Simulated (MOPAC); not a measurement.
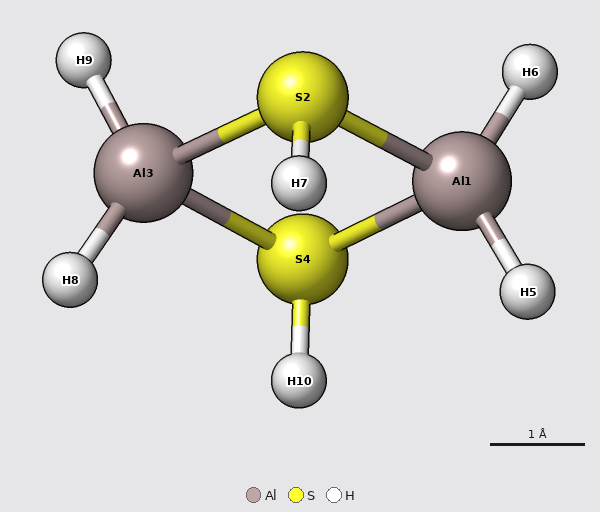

Fig. 1: The structure (ball-and-stick view, seen at a tilt; atoms are numbered from 1 in the order of the input). Sticks mark near contacts.

# Frequency calculation of Al2H6S2 (part 1 of 3)

- system: Al2H6S2
- method: PM6-DH2, closed shell, dispersion DH2 (MOPAC 23.2.5)

The geometry was optimised with PM6-DH2.

What the program printed
```
MOPAC v23.2.5
PM6-DH2 CALCULATION RESULTS

 *  PM6-DH2    - CORRECT DISPERSION AND HYDROGEN BOND TERMS USING PM6-DH2
 *  FORCE      - FORCE CALCULATION SPECIFIED
 *  THREADS=1  - MULTI-THREADING NOT USED
 *  AUX        - OUTPUT AUXILIARY INFORMATION
 *  THERMO     - THERMODYNAMIC QUANTITIES TO BE CALCULATED
pm6-dh2 thermo(200,600,200) force aux(precision=6) threads=1

   ATOM   CHEMICAL          X               Y               Z
  NUMBER   SYMBOL      (ANGSTROMS)     (ANGSTROMS)     (ANGSTROMS)

     1      Al         -0.86376100  *   1.23659700  *  -0.81346800  *
     2       S          0.41850100  *   1.06303200  *   1.14298400  *
     3      Al          0.49227100  *  -1.27942800  *   1.04538600  *
     4       S         -0.76180900  *  -1.10398100  *  -0.92908700  *
     5       H          0.00191600  *   1.86172500  *  -1.96065500  *
     6       H         -2.32044900  *   1.66142900  *  -0.42779800  *
     7       H          1.65226300  *   1.37149000  *   0.66038100  *
     8       H          1.94863000  *  -1.74992800  *   0.70794800  *
     9       H         -0.42151000  *  -1.86210100  *   2.17527700  *
    10       H          0.21629200  *  -1.26490900  *  -1.86056800  *

          CARTESIAN COORDINATES

    NO.       ATOM           X           Y           Z

     1        Al         -0.8638      1.2366     -0.8135
     2         S          0.4185      1.0630      1.1430
     3        Al          0.4923     -1.2794      1.0454
     4         S         -0.7618     -1.1040     -0.9291
     5         H          0.0019      1.8617     -1.9607
     6         H         -2.3204      1.6614     -0.4278
     7         H          1.6523      1.3715      0.6604
     8         H          1.9486     -1.7499      0.7079
     9         H         -0.4215     -1.8621      2.1753
    10         H          0.2163     -1.2649     -1.8606

           Empirical Formula: H6 Al2 S2  =    10 atoms

      MOLECULAR POINT GROUP   :   C2v

      RHF CALCULATION, NO. OF DOUBLY OCCUPIED LEVELS = 12

          *********************************************
          *                                           *
          *                 WARNING                   *
          *                                           *
          *********************************************

          Dispersion parameters missing for Aluminum

          *********************************************
          *                                           *
          *              END OF WARNING               *
          *                                           *
          *********************************************

          HEAT OF FORMATION =      39.653288 KCALS/MOLE

          CARTESIAN COORDINATE DERIVATIVES

   NUMBER  ATOM         X            Y            Z

     1      Al      0.002871     0.000249     0.001885
     2       S      0.002195     0.002183     0.001063
     3      Al     -0.000930     0.001610    -0.003047
     4       S     -0.000280     0.001003     0.000487
     5       H     -0.003179     0.002525    -0.000707
     6       H      0.000372    -0.001972    -0.000230
     7       H     -0.001069    -0.002571    -0.000934
     8       H      0.000937    -0.001131    -0.000718
     9       H      0.000599     0.000115     0.000449
    10       H     -0.001523    -0.002018     0.001747

 DIPOLE           X         Y         Z       TOTAL
 POINT-CHG.     0.017    -0.018     2.314     2.314
 HYBRID        -0.002     0.002    -0.220     0.220
 SUM            0.015    -0.016     2.094     2.094

          GRADIENT NORM =   0.00889

          MOLECULAR WEIGHT =  124.13

          ROTATIONAL CONSTANTS IN CM(-1)

          A =    0.09087667   B =    0.08793387   C =    0.04754496

           PRINCIPAL MOMENTS OF INERTIA IN UNITS OF 10**(-40)*GRAM-CM**2

          A =      308.0301   B =      318.3387   C =      588.7638

          ORIENTATION OF MOLECULE IN FORCE CALCULATION

    NO.       ATOM         X         Y         Z

     1         Al      -1.2392   -1.1707   -0.0298
     2          S       1.1065   -1.1707   -0.0298
     3         Al       1.2387    1.1712   -0.0298
     4          S      -1.1067    1.1709    0.0037
     5          H      -1.7690   -1.6910    1.3503
     6          H      -1.7452   -1.6290   -1.4387
     7          H       1.3556   -1.4344    1.2812
     8          H       1.7882    1.6707    1.3503
     9          H       1.7247    1.6507   -1.4387
    10          H      -1.3370    1.4145    1.3220

    FIRST DERIVATIVES WILL BE USED IN THE CALCULATION OF SECOND DERIVATIVES

          ESTIMATED TIME TO COMPLETE CALCULATION =        0.23 SECONDS

    FOR POINT-GROUP C2v  THERE ARE   4 UNIQUE SYMMETRY FUNCTIONS.

 STEP:   1 TIME =     0.01 SECS, INTEGRAL =      0.01 TIME LEFT: 172799.99
 STEP:   2 TIME =     0.01 SECS, INTEGRAL =      0.02 TIME LEFT: 172799.98
 STEP:   3 TIME =     0.01 SECS, INTEGRAL =      0.03 TIME LEFT: 172799.97
 STEP:   4 TIME =     0.01 SECS, INTEGRAL =      0.04 TIME LEFT: 172799.96
 STEP:   5 TIME =     0.01 SECS, INTEGRAL =      0.04 TIME LEFT: 172799.95
 STEP:   6 TIME =     0.01 SECS, INTEGRAL =      0.05 TIME LEFT: 172799.94
 STEP:   7                       INTEGRAL =      0.05 TIME LEFT: 172799.94
 STEP:   8                       INTEGRAL =      0.05 TIME LEFT: 172799.94
 STEP:   9                       INTEGRAL =      0.05 TIME LEFT: 172799.94
 STEP:  10                       INTEGRAL =      0.05 TIME LEFT: 172799.94
 STEP:  11                       INTEGRAL =      0.05 TIME LEFT: 172799.94
 STEP:  12                       INTEGRAL =      0.05 TIME LEFT: 172799.94
 STEP:  13 TIME =     0.01 SECS, INTEGRAL =      0.06 TIME LEFT: 172799.93
 STEP:  14 TIME =     0.01 SECS, INTEGRAL =      0.07 TIME LEFT: 172799.93
 STEP:  15 TIME =     0.01 SECS, INTEGRAL =      0.08 TIME LEFT: 172799.92
 STEP:  16 TIME =     0.01 SECS, INTEGRAL =      0.09 TIME LEFT: 172799.91
 STEP:  17 TIME =     0.01 SECS, INTEGRAL =      0.10 TIME LEFT: 172799.90
 STEP:  18 TIME =     0.01 SECS, INTEGRAL =      0.11 TIME LEFT: 172799.89
 STEP:  19 TIME =     0.01 SECS, INTEGRAL =      0.11 TIME LEFT: 172799.88
 STEP:  20 TIME =     0.02 SECS, INTEGRAL =      0.13 TIME LEFT: 172799.87
 STEP:  21 TIME =     0.01 SECS, INTEGRAL =      0.14 TIME LEFT: 172799.86
 STEP:  22                       INTEGRAL =      0.14 TIME LEFT: 172799.86
 STEP:  23                       INTEGRAL =      0.14 TIME LEFT: 172799.86
 STEP:  24                       INTEGRAL =      0.14 TIME LEFT: 172799.86
 STEP:  25                       INTEGRAL =      0.14 TIME LEFT: 172799.86
 STEP:  26                       INTEGRAL =      0.14 TIME LEFT: 172799.86
 STEP:  27                       INTEGRAL =      0.14 TIME LEFT: 172799.86
 STEP:  28                       INTEGRAL =      0.14 TIME LEFT: 172799.86
 STEP:  29                       INTEGRAL =      0.14 TIME LEFT: 172799.86
 STEP:  30                       INTEGRAL =      0.14 TIME LEFT: 172799.86

(To convert to Hartree/Bohr^2, multiply by (10^(-21) x N x a0^2)/(4.184 x 627.51) =  0.0642)

           FORCE MATRIX IN MILLIDYNES/ANGSTROM

                 Al  1       S  2      Al  3       S  4       H  5       H  6
 ------------------------------------------------------------------------------
    Al    1   7.612474
     S    2   1.450630   5.421049
    Al    3   0.562839   1.450138   7.612474
     S    4   1.450851   0.419298   1.450630   5.421049
     H    5   3.640684   0.218684   0.063624   0.218524   3.842147
     H    6   3.660932   0.179948   0.055926   0.179971   0.191316   3.859013
     H    7   0.207639   4.006259   0.207647   0.032273   0.014139   0.033357
     H    8   0.063739   0.218609   3.640616   0.218593   0.008323   0.008191
     H    9   0.055918   0.179544   3.661091   0.179547   0.008179   0.007841
     H   10   0.207624   0.032296   0.207734   4.006092   0.013772   0.033098

                  H  7       H  8       H  9       H 10
 ------------------------------------------------------
     H    7   4.106678
     H    8   0.014424   3.842147
     H    9   0.033623   0.191316   3.859013
     H   10   0.009635   0.014139   0.033357   4.106678

          HEAT OF FORMATION =      39.653288 KCALS/MOLE

          ZERO POINT ENERGY      36.152 KCAL/MOL

           NORMAL COORDINATE ANALYSIS (Total motion = 1 Angstrom)

   Root No.       1         2         3         4         5         6         7         8

                 1 A1      2 A1      1 A2      1 B1      1 B2      3 A1      2 A2      2 B1

                  77.4     203.0     343.8     425.4     438.9     451.1     454.8     462.7

           1   -0.0016    0.0730   -0.0829   -0.0734    0.0011   -0.0011   -0.0007   -0.0041
           2   -0.0023    0.0689    0.0877    0.0776    0.0008   -0.0008    0.0008    0.0043
           3    0.0555    0.0030    0.0013    0.0011    0.0175   -0.0145    0.0000    0.0001
           4   -0.0021    0.0761    0.0692    0.0636   -0.0030    0.0027    0.0025    0.0059
           5    0.0022   -0.0806    0.0654   -0.0673   -0.0029   -0.0028    0.0023   -0.0062
           6   -0.0508   -0.0042    0.0000   -0.0016    0.0000    0.0063   -0.0000    0.0068
           7    0.0024   -0.0729    0.0829   -0.0734    0.0009    0.0009    0.0007   -0.0041
           8    0.0014   -0.0690   -0.0877    0.0776    0.0011    0.0011   -0.0008    0.0043
           9    0.0555    0.0030   -0.0013    0.0011   -0.0175   -0.0145   -0.0000    0.0001
          10    0.0013   -0.0762   -0.0692    0.0636   -0.0030   -0.0026   -0.0025    0.0058
          11   -0.0014    0.0806   -0.0654   -0.0673   -0.0029    0.0027   -0.0023   -0.0061
          12   -0.0509   -0.0019   -0.0000   -0.0003   -0.0000    0.0064    0.0000   -0.0070
          13    0.0641    0.0797    0.0463   -0.1266   -0.1276    0.1141    0.1461    0.1258
          14    0.0591    0.0752   -0.0490    0.1339   -0.1194    0.1068   -0.1545   -0.1331
          15    0.1042    0.0084   -0.0007    0.0019   -0.0815    0.0740   -0.0022   -0.0019
          16   -0.0705    0.0747    0.0628   -0.0060    0.1388   -0.1231   -0.1502   -0.1392
          17   -0.0681    0.0706   -0.0664    0.0064    0.1323   -0.1174    0.1589    0.1473
          18    0.1018    0.0014   -0.0010    0.0001   -0.0786    0.0707    0.0023    0.0021
          19    0.0605    0.0520    0.0911    0.0735    0.0569   -0.0780   -0.0467   -0.0620
          20   -0.0640   -0.0550    0.0861   -0.0778    0.0537    0.0825   -0.0441    0.0656
          21   -0.0760    0.0062    0.0000   -0.0105   -0.0000    0.0415    0.0000    0.0362
          22   -0.0626   -0.0795   -0.0463   -0.1266   -0.1264   -0.1130   -0.1461    0.1258
          23   -0.0607   -0.0753    0.0490    0.1339   -0.1206   -0.1079    0.1545   -0.1331
          24    0.1042    0.0084    0.0007    0.0019    0.0815    0.0740    0.0022   -0.0019
          25    0.0719   -0.0747   -0.0628   -0.0060    0.1399    0.1241    0.1502   -0.1392
          26    0.0665   -0.0707    0.0664    0.0064    0.1311    0.1163   -0.1589    0.1473
          27    0.1018    0.0014    0.0010    0.0001    0.0786    0.0707   -0.0023    0.0021
          28   -0.0615   -0.0519   -0.0911    0.0736    0.0569    0.0786    0.0467   -0.0625
          29    0.0651    0.0549   -0.0861   -0.0779    0.0537   -0.0831    0.0441    0.0661
          30   -0.0742    0.0078   -0.0000    0.0083   -0.0000    0.0391   -0.0000   -0.0343

   Root No.       9        10        11        12        13        14        15        16

                 2 B2      4 A1      3 B1      5 A1      3 A2      4 B1      4 A2      3 B2

                 469.9     494.5     620.2     662.3     675.5     707.4     730.3     748.0

           1    0.0868    0.0962    0.0014    0.0006   -0.0034    0.0116    0.0006    0.0010
           2    0.0820    0.0909   -0.0014    0.0008    0.0036   -0.0122   -0.0006    0.0012
           3    0.0035    0.0012   -0.0000   -0.0175    0.0001   -0.0002   -0.0000   -0.0152
           4   -0.0720   -0.0712    0.0058   -0.0046   -0.0130    0.0002   -0.0091   -0.0105
           5   -0.0681    0.0754   -0.0061    0.0048   -0.0123   -0.0002   -0.0086   -0.0100
           6    0.0000   -0.0007   -0.0154    0.0156    0.0000    0.0004    0.0000   -0.0000
           7    0.0867   -0.0962    0.0014   -0.0008    0.0034    0.0116   -0.0006    0.0012
           8    0.0820   -0.0909   -0.0014   -0.0005   -0.0036   -0.0122    0.0006    0.0009
           9   -0.0035    0.0012   -0.0000   -0.0175   -0.0001   -0.0002    0.0000    0.0152
          10   -0.0720    0.0712    0.0060    0.0048    0.0130    0.0002    0.0091   -0.0105
          11   -0.0681   -0.0753   -0.0063   -0.0051    0.0123   -0.0002    0.0086   -0.0100
          12    0.0000   -0.0029    0.0152    0.0155   -0.0000   -0.0004   -0.0000    0.0000
          13    0.0529    0.0729   -0.0569    0.0596    0.1663   -0.1638    0.0218    0.0658
          14    0.0502    0.0691    0.0602    0.0559   -0.1759    0.1733   -0.0231    0.0617
          15   -0.0139   -0.0100    0.0009    0.0278   -0.0025    0.0025   -0.0003    0.0328
          16    0.0281    0.0428    0.0501   -0.0502    0.1537   -0.1602   -0.0579   -0.0158
          17    0.0261    0.0400   -0.0530   -0.0477   -0.1627    0.1694    0.0613   -0.0149
          18    0.0365    0.0323   -0.0008    0.0185   -0.0023    0.0024    0.0009   -0.0018
          19   -0.1122   -0.0660   -0.2160    0.2048    0.0081    0.0074    0.2693    0.2561
          20   -0.1060    0.0699    0.2286   -0.2167    0.0077   -0.0078    0.2545    0.2421
          21    0.0000    0.0032    0.0811   -0.0754   -0.0000   -0.0023   -0.0000   -0.0000
          22    0.0531   -0.0731   -0.0569   -0.0592   -0.1663   -0.1638   -0.0218    0.0653
          23    0.0500   -0.0689    0.0602   -0.0564    0.1759    0.1733    0.0231    0.0622
          24    0.0139   -0.0100    0.0009    0.0278    0.0025    0.0025    0.0003   -0.0328
          25    0.0276   -0.0423    0.0501    0.0504   -0.1537   -0.1602    0.0579   -0.0158
          26    0.0266   -0.0405   -0.0530    0.0474    0.1627    0.1694   -0.0613   -0.0150
          27   -0.0365    0.0323   -0.0008    0.0185    0.0023    0.0024   -0.0009    0.0018
          28   -0.1122    0.0661   -0.2171   -0.2058   -0.0081    0.0074   -0.2693    0.2561
          29   -0.1060   -0.0699    0.2297    0.2178   -0.0077   -0.0078   -0.2545    0.2421
          30    0.0000    0.0012   -0.0745   -0.0692    0.0000    0.0021    0.0000   -0.0000

   Root No.      17        18        19        20        21        22        23        24

                 4 B2      6 A1      5 B2      7 A1      6 B2      8 A1      5 B1      9 A1

                 825.4     829.9    2572.7    2573.2    2597.7    2598.1    2662.0    2664.9
```

The MOPAC run behind this (10 atoms in its input) took 0.18 s on one thread of Intel Xeon 6975P-C (Granite Rapids). Command: `mopac run.mop`. The host was shared, so the time is rough.
